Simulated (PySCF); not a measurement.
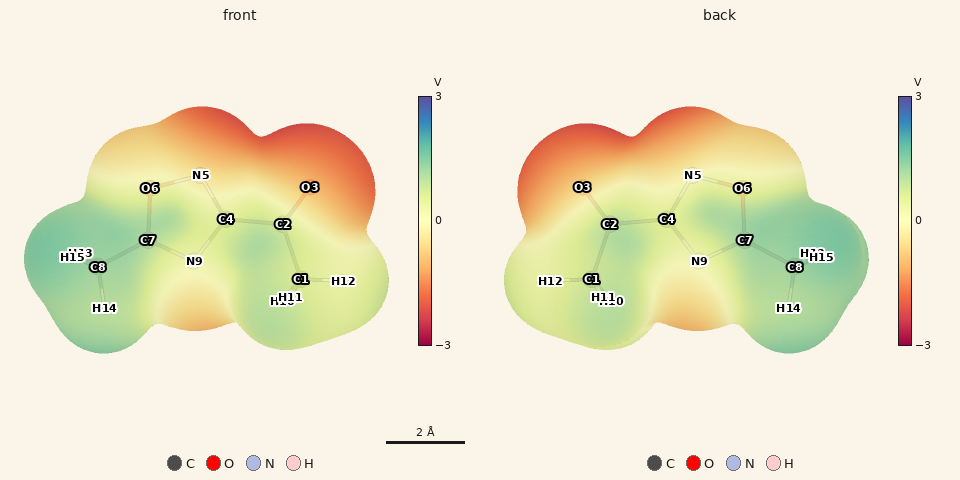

C5H6N2O2. The molecular electrostatic potential painted on the density surface at 0.002 e/bohr³, seen from the front and from behind; red is negative and blue positive.

Geometry: GFN2-xTB.

These are results of PySCF, PBE0/pcSseg-1, SCF density, in a chloroform solvent model, non-relativistic, not measurements.

```xyz
15

C     2.5332    0.4694   -0.4429
C     1.9414   -0.3817    0.6414
O     2.5781   -0.9524    1.4878
C     0.4590   -0.4605    0.5767
N    -0.2845   -1.1392    1.4084
O    -1.5543   -0.9431    0.9950
C    -1.4993   -0.1418   -0.0823
C    -2.7383    0.2618   -0.7724
N    -0.2798    0.1827   -0.3791
H     2.2460    0.0686   -1.4124
H     2.1245    1.4752   -0.3753
H     3.6151    0.4943   -0.3500
H    -3.3895    0.7934   -0.0808
H    -2.4873    0.9024   -1.6114
H    -3.2687   -0.6210   -1.1248
```

> Which sites attract a positive test charge, and which a negative one?

A positive charge is drawn to the negative regions and a negative charge to the positive ones. The most negative region (about −2.2 V, or −51 kcal/mol for a unit charge) lies over O3, the most positive (about +1.6 V, or +37 kcal/mol for a unit charge) over H13 and H15. O3 is a likely acceptor of a hydrogen bond.

The PBE0/pcSseg-1 NMR shielding run behind this (15 atoms in its input) took 33 s of wall time on one thread of Arm Neoverse V1, with a peak memory of 0.95 GiB. The host was shared with other jobs.
